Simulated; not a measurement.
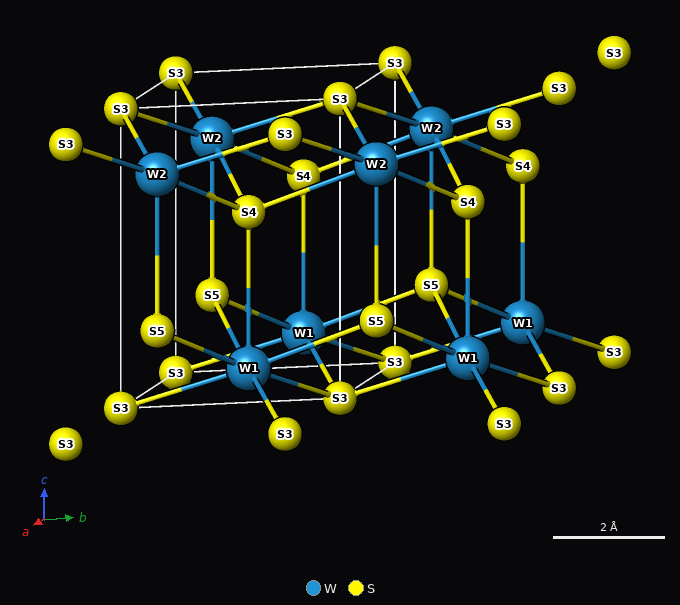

The structure (ball-and-stick view of the cell of the calculation, repeated 2 × 2 × 1, seen slightly off an axis; atoms are numbered from 1 in the order of the input).

## Run report: W₂S₃, single-point calculation

System: W₂S₃ (P-3m1, 5 atoms in the cell).
Method: DFT, PBE, plane waves, PAW.

The structure was built on a prototype by a generator; it need not be a known phase.

Input:
```yaml
crystal:
  lattice:
    - [4.1174769344, 0.0, 0.0]
    - [-2.0587384672, 3.5658396247, 0.0]
    - [0.0, 0.0, 5.4789000185]
  atoms:
    - { symbol: W, position: [0.3333333333, 0.6666666667, 0.1501998073] }
    - { symbol: W, position: [0.6666666667, 0.3333333333, 0.8498001927] }
    - { symbol: S, position: [0.0, 0.0, 0.0] }
    - { symbol: S, position: [0.3333333333, 0.6666666667, 0.6732028438] }
    - { symbol: S, position: [0.6666666667, 0.3333333333, 0.3267971562] }
basis:
  ecutwfc: 420
kpoints:
  mp_grid: { grid: [12, 12, 8] }
hamiltonian:
  xc: pbe
scf:
  max_iter: 75
output:
  forces: true
  eigenvalues: true
  stress: true
```

Run on 1 thread of Arm Neoverse N1, 54 GiB of memory available, shared host.

Launch command:
```bash
dft run input.yaml --threads 1 --pin off --max-ram 2560MiB --backend cpu --events-out ev --progress --plain --runs-dir out
```

Log:
```
Error: YAML parse error: `scf.occupations.method` is required: fixed only where the cell keeps a band gap throughout the run, explicit beside scf.occupations.values (under evaluate: without them), else a smearing such as fermi_dirac (scf.occupations.width is optional; its entry in the input reference gives the default)
```

Outcome:

| quantity | value |
| --- | --- |
| outcome | refused by the program |
| space group (tolerance 0.01 Å) | P-3m1 (164) |

A setting was made wrong on purpose: no occupation method (`scf.occupations`). The program refused the input: “YAML parse error: `scf.occupations.method` is required: fixed only where the cell keeps a band gap throughout the run, explicit beside scf.occupations.values (under evaluate: without them), else a smearing such as fermi_dirac (scf.occupations.width is optional; its entry in the input reference gives the default)”

Cost: the run behind this (5 atoms in its input) lasted 0.03 s of wall time on one thread of Arm Neoverse N1. The machine was shared with other jobs. The program was a development build.
